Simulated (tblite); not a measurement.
Run report: C4H3ClO, molecular dynamics

C4H3ClO (3-chlorofuran), SMILES Clc1ccoc1, computed with GFN2-xTB Langevin dynamics, gas phase (tblite 0.8.0).

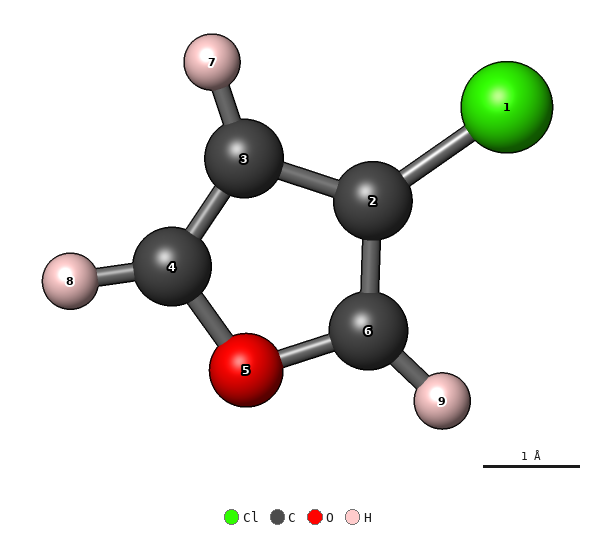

Figure 1. The structure as given in the input (ball-and-stick view, seen on its broad side; atoms are numbered from 1 in the order of the input). Bond lengths as drawn: C–C 1.36 to 1.42 Å, C–Cl 1.71 Å, C–H 1.07 Å and C–O 1.34 Å.

The input:
```
{"job": {"dt": 1.5, "steps": 8000, "equilibration": 400, "friction": 0.005, "h_mass": 4.0, "temperature": 600, "xc": "GFN2-xTB", "basis": "xTB", "kind": "md"}, "charge": 0, "multiplicity": 1}
Cl     2.611039     0.445546    -0.006249
C      0.942832     0.078753    -0.013749
C     -0.127121     1.009279     0.042521
C     -1.256589     0.252806     0.011120
O     -0.958505    -1.052559    -0.059327
C      0.378195    -1.162327    -0.074976
H     -0.047796     2.074158     0.097199
H     -2.294047     0.520544     0.032655
H      0.806238    -2.142226    -0.129912
```

The first line tells a small driver script what to run in tblite; the rest is the geometry in Å.

Hardware: 1 CPU thread, shared host.

Launched with:
```bash
OMP_NUM_THREADS=1 python <driver script> task.json out
```

What the program printed:
```
t/fs     T/K   E - E0/eV
     0.0    563.2    -0.0000
   525.0    613.4     0.5864
  1050.0    580.5     0.5576
  1575.0    720.4     0.5964
  2100.0    803.1     0.1857
  2625.0    630.7     0.4717
  3150.0   1010.1     0.6458
  3675.0    370.4     0.7346
  4200.0    704.0     0.6430
  4725.0    679.6     0.7674
  5250.0    661.1     0.9078
  5775.0    752.4     0.8483
  6300.0    742.0     0.6615
  6825.0    339.9     0.5004
  7350.0    362.5     0.7954
  7875.0    513.0     0.3663
  8400.0    735.0     0.6767
  8925.0    795.3     0.8129
  9450.0    501.1     0.4515
  9975.0    646.8     0.7323
 10500.0    478.9     0.3474
 11025.0    548.9     0.3535
 11550.0    661.2     0.5444
 12075.0    453.9     0.6763
 12600.0    373.9     0.5187
```

Trajectory as extended XYZ (Å, eV, eV/Å), 11 of the 25 frames kept, from step=0 to step=8400:
```
9
Properties=species:S:1:pos:R:3:forces:R:3 step=0 time_fs=0.0 energy=-508.66851 temperature=563.2
Cl    2.6110    0.4455   -0.0062    0.0010   0.0010   0.0000
C     0.9428    0.0788   -0.0137    0.0020  -0.0020  -0.0020
C    -0.1271    1.0093    0.0425    0.0030  -0.0020   0.0000
C    -1.2566    0.2528    0.0111    0.0010   0.0000   0.0000
O    -0.9585   -1.0526   -0.0593   -0.0010  -0.0020  -0.0020
C     0.3782   -1.1623   -0.0750   -0.0020   0.0000   0.0020
H    -0.0478    2.0742    0.0972   -0.0010   0.0020   0.0010
H    -2.2940    0.5205    0.0327   -0.0020   0.0000   0.0000
H     0.8062   -2.1422   -0.1299   -0.0010   0.0030   0.0010
9
Properties=species:S:1:pos:R:3:forces:R:3 step=700 time_fs=1050.0 energy=-508.11088 temperature=580.5
Cl   -0.5391    0.2631    0.7037    0.3110  -0.3920   0.2790
C    -0.9035   -1.3311    1.2651   -2.0260  -0.6550  -0.5520
C    -1.8176   -1.6391    2.3298   -0.0900  -1.9790  -0.5670
C    -2.1190   -3.0046    2.1450    0.5050   1.2260  -0.2340
O    -1.5535   -3.4482    0.9691   -1.8030  -1.8740   2.6430
C    -0.9029   -2.4905    0.4676    1.7570   3.6750  -0.9180
H    -2.3539   -1.0237    3.0441    0.8120  -0.1160  -0.1810
H    -2.6395   -3.7109    2.7859    0.1650   0.3550  -0.5030
H    -0.5487   -2.5516   -0.5433    0.3680  -0.2390   0.0350
9
Properties=species:S:1:pos:R:3:forces:R:3 step=1750 time_fs=2625.0 energy=-508.19676 temperature=630.7
Cl   -3.8540    1.0434    2.5736   -0.0530   0.9870  -0.1610
C    -2.2002    1.2964    2.9895    0.5800   0.2190  -0.7730
C    -1.5853    0.1349    3.4690    1.0420  -0.3380   1.1790
C    -0.2750    0.4304    3.6441    1.1210   0.3730  -0.1660
O    -0.0303    1.7029    3.2357   -0.1230   0.0430  -0.4140
C    -1.1818    2.2498    2.7811   -1.9150  -1.5190   0.2720
H    -1.9890   -0.7649    3.8653   -0.5320  -0.2490  -0.3120
H     0.5767   -0.2136    3.9431   -0.7870   0.9050  -0.1980
H    -1.3197    3.2087    2.2854    0.6660  -0.4230   0.5720
9
Properties=species:S:1:pos:R:3:forces:R:3 step=2450 time_fs=3675.0 energy=-507.93390 temperature=370.4
Cl   -2.5664    0.8997    1.5037    0.1490   0.1590  -0.1050
C    -2.5840    2.3742    2.3629   -2.2760  -1.5900   2.6520
C    -3.4916    2.6034    3.5227    1.8000   3.2810  -1.9860
C    -3.2708    3.9476    3.8743    2.3410  -4.0930  -2.3800
O    -2.1125    4.3756    3.2686   -0.6830  -0.9110  -0.6990
C    -1.7402    3.3899    2.3813    2.4670   2.7240  -1.3200
H    -4.2358    2.0238    3.9295   -1.2270  -1.1300   0.2860
H    -3.6067    4.3652    4.7281   -0.8380   1.6660   1.9740
H    -0.8482    3.5816    1.6599   -1.7350  -0.1070   1.5790
9
Properties=species:S:1:pos:R:3:forces:R:3 step=3500 time_fs=5250.0 energy=-507.76069 temperature=661.1
Cl   -5.7834    1.2228    2.4363   -2.1550   0.5010   0.5480
C    -4.1917    1.0775    2.0763   -0.9750  -0.0770  -1.4250
C    -3.1567    1.1569    2.9608    1.8800   0.9950   0.6940
C    -2.0711    0.8548    2.1204   -0.4390  -1.3550   1.4430
O    -2.4702    0.3913    0.9152   -0.0980   1.3900   0.0990
C    -3.7698    0.7130    0.8215   -1.7660  -1.6270  -0.5520
H    -3.3113    1.5785    4.0041    0.8550  -0.8770  -1.6380
H    -1.1281    0.4829    2.4570    0.4940   0.3800  -0.1620
H    -4.5554    0.3671    0.0390    2.2040   0.6700   0.9940
9
Properties=species:S:1:pos:R:3:forces:R:3 step=4200 time_fs=6300.0 energy=-508.00704 temperature=742.0
Cl   -3.0013    0.7670    2.4565   -0.0100   0.5900  -0.7390
C    -2.6559   -0.8067    2.9197    0.6830  -1.5660   2.7690
C    -2.1262   -1.9701    2.2692   -0.4580   0.7920  -0.9630
C    -2.0545   -2.9586    3.2310   -1.0290   2.1630   1.0590
O    -2.5216   -2.4131    4.4802    1.9740  -2.3180  -1.8510
C    -2.7315   -1.1599    4.2875   -1.0430   2.5950  -1.5300
H    -1.9526   -1.8448    1.1463   -0.0170  -1.0170   1.9460
H    -1.6408   -3.9268    3.3091   -0.0520  -0.4440  -0.2230
H    -2.9705   -0.4682    5.1093   -0.0480  -0.7950  -0.4700
9
Properties=species:S:1:pos:R:3:forces:R:3 step=4900 time_fs=7350.0 energy=-507.87311 temperature=362.5
Cl   -1.8321   -0.2400    1.9493   -0.3700   0.0820  -1.6570
C    -1.8373   -0.1966    3.6002    1.2280   0.1480   0.1680
C    -1.2389   -1.1782    4.3718   -0.7890   0.1630   4.7610
C    -1.3707   -0.6663    5.7502    1.8300  -2.1320  -2.5370
O    -1.7113    0.6243    5.7090   -0.5830  -1.0320  -1.2850
C    -2.0097    0.8790    4.3931   -0.5300   3.7210   1.6610
H    -0.8633   -2.1439    4.1087   -0.2260  -0.0180  -0.0440
H    -1.0044   -1.2278    6.6597   -0.6690   1.2800  -1.1360
H    -2.2332    1.9971    4.2126    0.1110  -2.2120   0.0700
9
Properties=species:S:1:pos:R:3:forces:R:3 step=5950 time_fs=8925.0 energy=-507.85560 temperature=795.3
Cl   -2.6658    0.5557    4.8963   -2.2300   0.9820  -0.7000
C    -1.2307   -0.1878    4.9945    2.8340  -0.9610   2.3530
C    -0.9479   -1.5584    5.2160    1.7350  -0.8200   0.2460
C     0.3940   -1.6170    5.6588   -2.3320  -2.8750  -1.1270
O     0.9104   -0.4495    5.7776   -0.6610   1.7920   0.0590
C    -0.0976    0.4351    5.4913    0.0940  -3.7280  -1.1430
H    -1.5950   -2.4098    5.1158    0.0490   0.1740  -0.2200
H     1.0033   -2.5135    5.8243   -0.3730   0.6260  -0.0130
H     0.2228    1.3267    5.7148    0.8850   4.8090   0.5440
9
Properties=species:S:1:pos:R:3:forces:R:3 step=6650 time_fs=9975.0 energy=-507.93624 temperature=646.8
Cl   -2.7896   -2.3245    8.2217    0.3450   0.7080  -0.2110
C    -2.2536   -1.7515    6.6676    0.9390  -1.2170   0.0600
C    -2.6726   -2.4694    5.5346   -0.4960   0.4590  -2.3020
C    -1.9866   -2.0159    4.4152    0.4900   1.6600   0.9620
O    -1.0641   -1.0584    4.9521   -0.7470  -1.7510  -4.8380
C    -1.1686   -1.0327    6.2006    0.0520   1.3260   4.0930
H    -3.5102   -3.1246    5.4663   -0.0960  -0.2980   0.1800
H    -2.1177   -2.0317    3.2878    0.3650  -0.2260   2.0200
H    -0.4427   -0.3355    6.6706   -0.8510  -0.6620   0.0350
9
Properties=species:S:1:pos:R:3:forces:R:3 step=7700 time_fs=11550.0 energy=-508.12406 temperature=661.2
Cl   -0.7736   -2.6444   10.3414   -0.1010   1.3610  -0.0320
C    -1.3878   -1.0003   10.6062   -1.5600  -3.1450   2.3620
C    -2.5094   -0.8062   11.5413    1.4400  -2.5160  -0.7580
C    -2.8019    0.4766   11.4757    0.5210   1.5900  -0.5830
O    -1.8905    1.1136   10.6400   -2.6010   1.4910   1.6020
C    -1.0913    0.2149   10.2079    1.4770  -0.5450  -1.5880
H    -2.8436   -1.6563   12.1066   -0.4870   0.4060  -0.0010
H    -3.6068    1.0296   11.8803   -0.1570   0.5000   0.2660
H    -0.4125    0.4444    9.4718    1.4680   0.8570  -1.2670
9
Properties=species:S:1:pos:R:3:forces:R:3 step=8400 time_fs=12600.0 energy=-508.14978 temperature=373.9
Cl   -1.6267   -0.4259   10.8445   -1.1380   0.7520  -0.2410
C    -3.3508    0.0161   10.6246    3.3200  -0.1990   0.7150
C    -4.2362    0.0489   11.6776   -2.6390  -0.4710   1.4540
C    -5.5168    0.0243   11.0829    3.5040   0.3400  -0.0010
O    -5.3085    0.0718    9.7584   -0.7120   0.9810  -1.2880
C    -3.9880    0.1992    9.4560   -1.0880  -1.0180   0.3800
H    -4.0096    0.0579   12.7509   -0.1610  -0.1820  -0.8660
H    -6.4960    0.0361   11.4650   -0.5580  -0.0590   0.1360
H    -3.5611    0.2959    8.4841   -0.5270  -0.1440  -0.2890
```

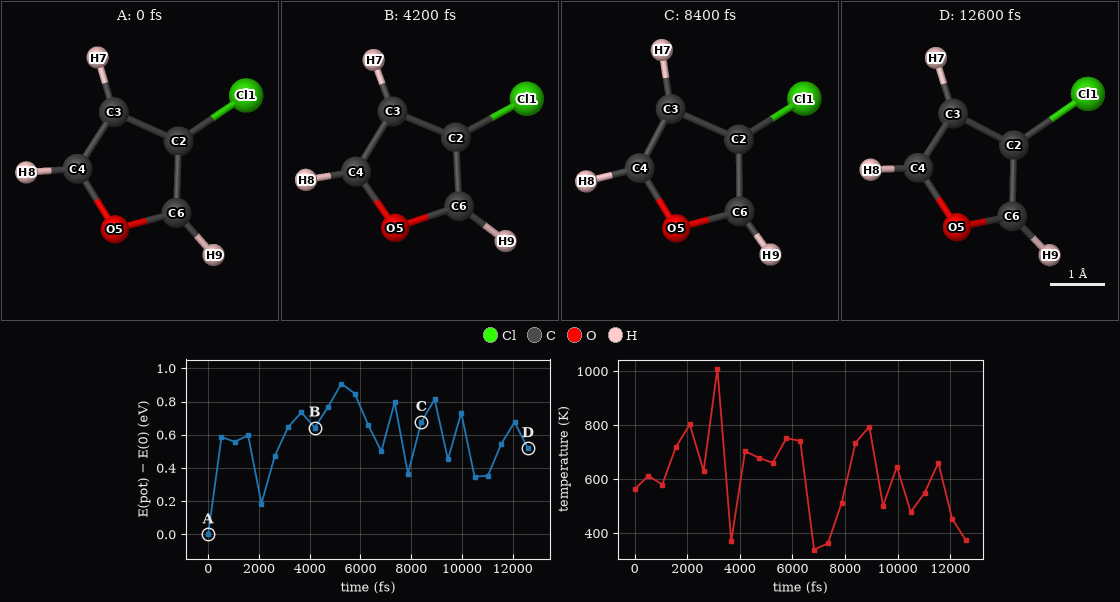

Figure 2. Frames of the molecular dynamics (ball-and-stick, seen at a tilt) above the curves, on which the letters mark them. The trajectory kept here has 25 frames over 12600 fs. The temperature starts at 563 K, ranges from 340 to 1010 K and averages 550 K over the second half. The potential energy ends 0.519 eV above its first value. After an unweighted best fit of the last frame on the first, the root-mean-square displacement is 0.15 Å, and Cl1 has moved furthest (0.25 Å).

Results in brief:

```csv
quantity,value
outcome,finished
mean temperature over the second half,550 K
trajectory,"25 frames kept, 12600 fs"
wall time,36 s
peak memory,0.36 GiB
```

Hardware used: one thread of Intel Xeon at 2.6 GHz. The machine was shared with other jobs.
